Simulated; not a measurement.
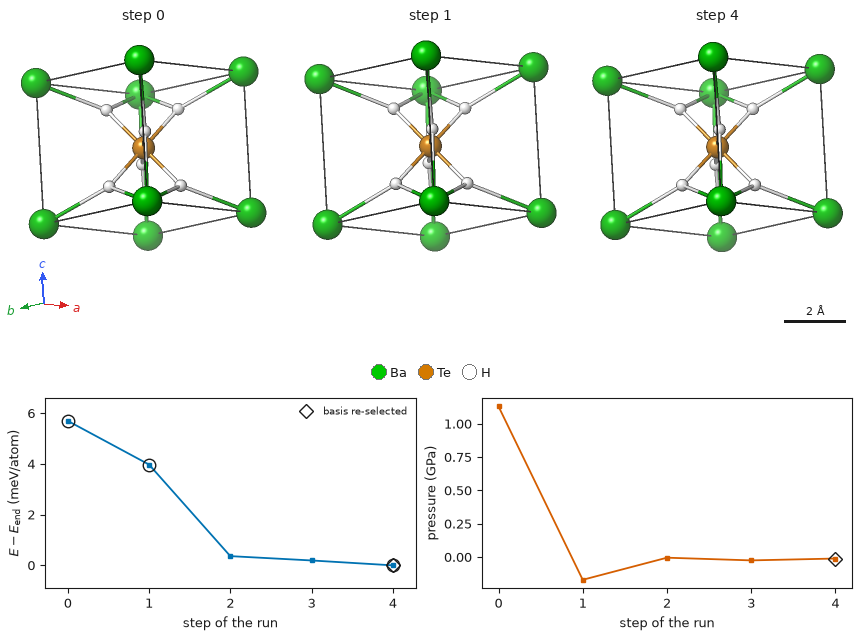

Frames of a relaxation of crystalline BaTeH$_{6}$ (built on the KCrF6-148 type type), marked on the history of the run. The picture is a ball-and-stick view of the cell of the calculation, seen from a free direction.

All numbers below come from an electronic-structure code, DFT, r2SCAN+rVV10, plane waves, PAW.

Input file:
```yaml
crystal:
  lattice:
    - [3.4617271953, 1.9986291281, 2.5107136023]
    - [-3.4617271953, 1.9986291281, 2.5107136023]
    - [0.0, -3.9972582561, 2.5107136023]
  atoms:
    - { symbol: Ba, position: [0.0, 0.0, 0.0] }
    - { symbol: Te, position: [0.5, 0.5, 0.5] }
    - { symbol: H, position: [0.5412553451, 0.2060506765, 0.1880396175] }
    - { symbol: H, position: [0.2060506765, 0.1880396175, 0.5412553451] }
    - { symbol: H, position: [0.8119603825, 0.4587446549, 0.7939493235] }
    - { symbol: H, position: [0.7939493235, 0.8119603825, 0.4587446549] }
    - { symbol: H, position: [0.4587446549, 0.7939493235, 0.8119603825] }
    - { symbol: H, position: [0.1880396175, 0.5412553451, 0.2060506765] }
kpoints:
  mp_grid: { grid: [6, 6, 6] }
hamiltonian:
  xc: r2scan
  dispersion: rvv10
scf:
  occupations: { method: fermi_dirac, width: 0.03 }
relax:
  f_tol: 0.01
  cell: {}
  max_steps: 120
```

Launched with:
```bash
dft run input.yaml --threads 4 --pin off --max-ram 4608MiB --backend cpu --events-out ev --progress --plain --runs-dir out
```

### What happens along the run?

The largest moves relative to the cell, 0.064 Å, are those of H3, H4, H5, H6, H7 and H8. H6 goes along [−2 −1 −1]. Te and Ba stay in place. Cell: a = b = c 4.720 → 4.823 Å (+2.2 %), α 94.3° → 94.6°, β 94.3° → 94.6°, γ 94.3° → 94.6°. Volume +6.5 %. Among the contacts that change: Ba1–H3 2.722 → 2.816 Å, Ba1–H3 (another image) 2.627 → 2.702 Å, Te2–H3 1.977 → 1.965 Å. Bond angles that change, for instance: Ba1–H3–Te2 130.5° → 132.9°. The space group stays R-3 (No. 148). The energy falls by 5.7 meV per atom in 3 accepted moves (4 points after the start). The largest force component goes from 0.098 to 0.0053 eV/Å. The pressure goes from 1.13 to −0.01 GPa. At 1 point the geometry stayed and the basis and grid were re-selected for the new cell (energy shift of 0.2 meV per atom at most each time). From step 0 to 1: H atoms move most (0.11 Å), volume +10.2 %, energy −1.7 meV per atom. From step 1 to 4: H atoms move most (0.05 Å), volume −3.3 %, energy −4.0 meV per atom.

Run time: the r2SCAN+rVV10 relaxation behind this (8 atoms in its input) took 24 s of wall time on 4 threads of Arm Neoverse V1, with a peak memory of 0.79 GiB. The host was shared, and the program was a development build.
